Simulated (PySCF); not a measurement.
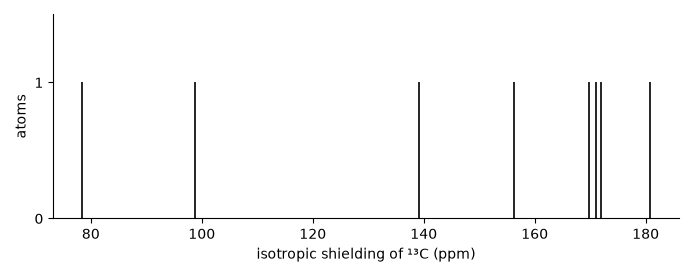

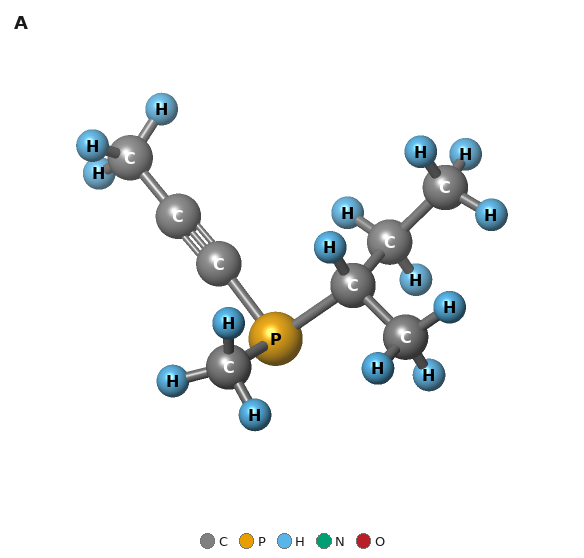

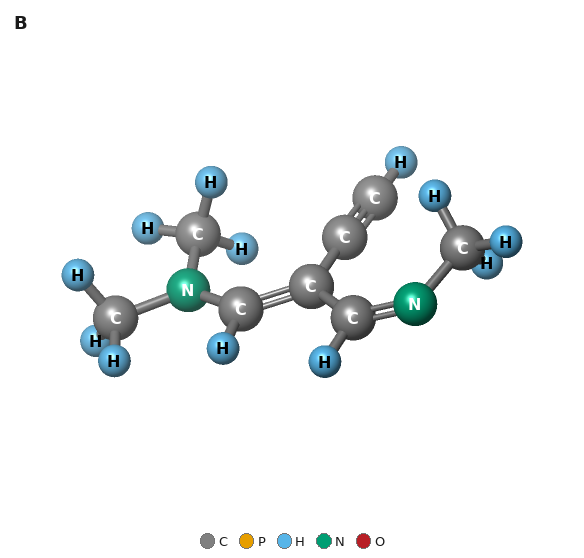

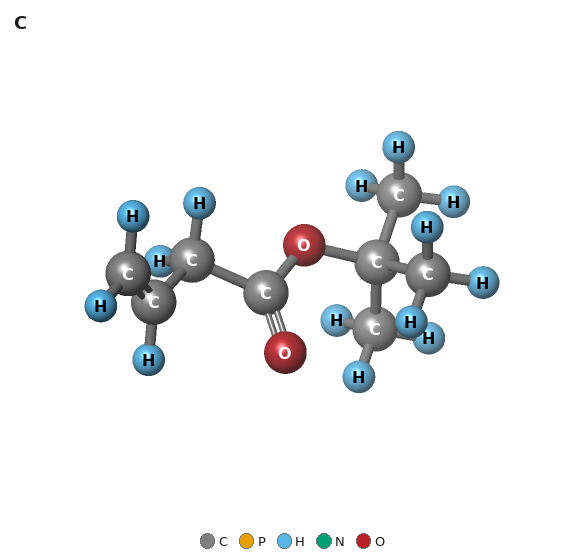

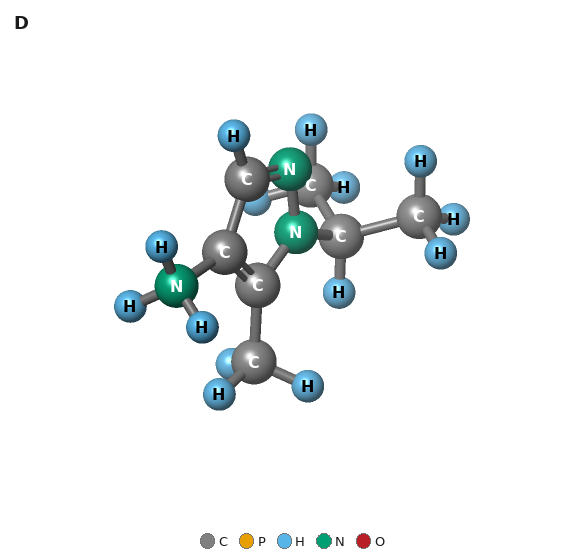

The sticks are computed shieldings of one of the molecules, for one fixed geometry (GFN2-xTB) with near-equal lines merged to their mean. Low shielding means a high chemical shift. Method: GIAO PBE0/pcSseg-1 NMR shielding, non-relativistic, gas phase (PySCF 2.14.0).

Which molecule gives this pattern?

Answer. A, `CC#CP(C)[C@@H](C)CC`. Its 8 C atoms give lines at 78.3, 98.8, 139.1, 156.2, 169.8, 171.0, 172.0, 180.8 ppm.

The geometry is semi-empirical. Around P such bond lengths and angles can be off by a tenth of an ångström or more and by several degrees, and values that hang on the shape move with them.

Run times: 4 timed runs behind this (PBE0/pcSseg-1 NMR shielding; inputs of 22 to 24 atoms) took 42 s to 2 min of wall time each, on one thread (processor not recorded).
